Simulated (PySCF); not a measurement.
**CH₈NPSi: density, localisation and related maps**

```csv
atom,x (Å),y (Å),z (Å)
C,-0.7440,-1.3449,0.2161
Si,-0.0597,0.2729,-0.5174
N,-0.8331,1.5570,0.3335
P,2.1338,0.6435,-0.1750
H,-0.2343,-2.2112,-0.1948
H,-1.8022,-1.4535,-0.0002
H,-0.6225,-1.3680,1.2954
H,-0.2508,0.2529,-1.9826
H,-1.8388,1.6018,0.3507
H,-0.4434,2.4844,0.2809
H,2.5340,-0.5547,-0.7351
H,2.1622,0.1191,1.1026
```

Geometry: GFN2-xTB.

Theory: CAM-B3LYP/def2-SVPD, SCF density, gas phase in PySCF 2.14.0.

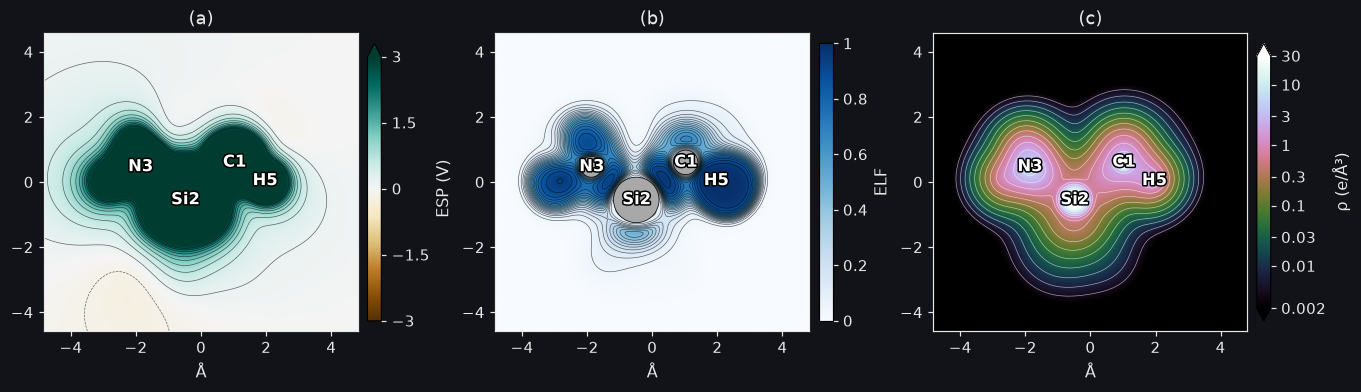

Figure 1. (a) molecular electrostatic potential; (b) electron localisation function; (c) electron density on the plane of atoms Si2, C1 and H5. Grey discs cover the atomic cores in the ELF map.

> Read the bonding off the picture.

Atoms in the plane: C, Si, N and H.
Si–N (1.72 Å): ρ at the midpoint is about 1.1 e/Å³; the ELF peaks at about 0.90 between the atoms: a shared but strongly polarised pair.
C–Si (1.90 Å): the density is about 0.93 e/Å³ at the midpoint; the ELF peaks at about 0.95 between the atoms (localised, covalent bonding).
C–H (1.09 Å): ρ at the midpoint is about 1.9 e/Å³; the ELF climbs to about 1 towards the hydrogen, as it does in any bond to H; an ordinary covalent bond to hydrogen.
The potential has no marked negative region in this plane.

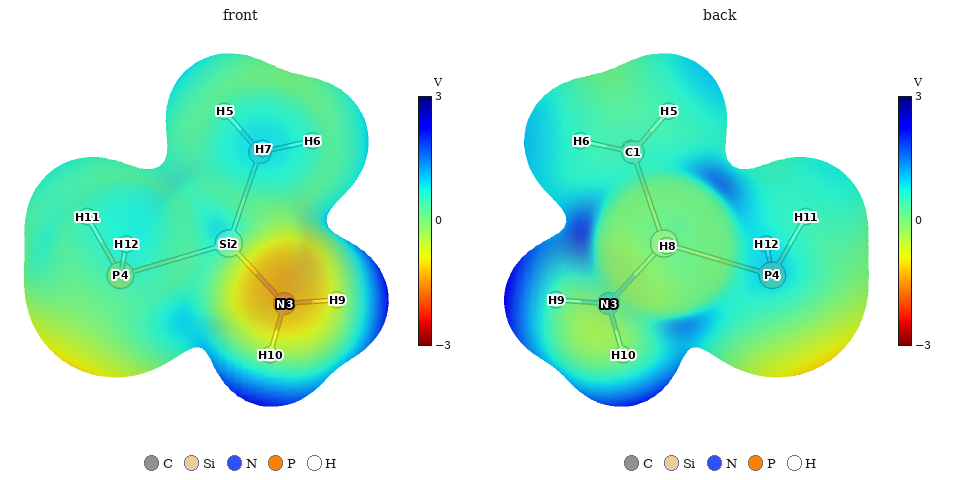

Figure 2. The molecular electrostatic potential painted on the density surface at 0.004 e/bohr³, seen from the front and from behind; the colour scale runs from red (negative) to blue (positive).

> Where is the surface potential most negative and most positive?

The most negative region (about −1.4 V, or −32 kcal/mol for a unit charge) lies over N3, the most positive (about +2.2 V, or +51 kcal/mol for a unit charge) over H9 and H10. N3 is a likely acceptor of a hydrogen bond.

The TDDFT CAM-B3LYP/def2-SVPD run behind this (12 atoms in its input) needed 34 s on one thread of Arm Neoverse N1, with a peak memory of 0.68 GiB. The host was shared with other jobs.
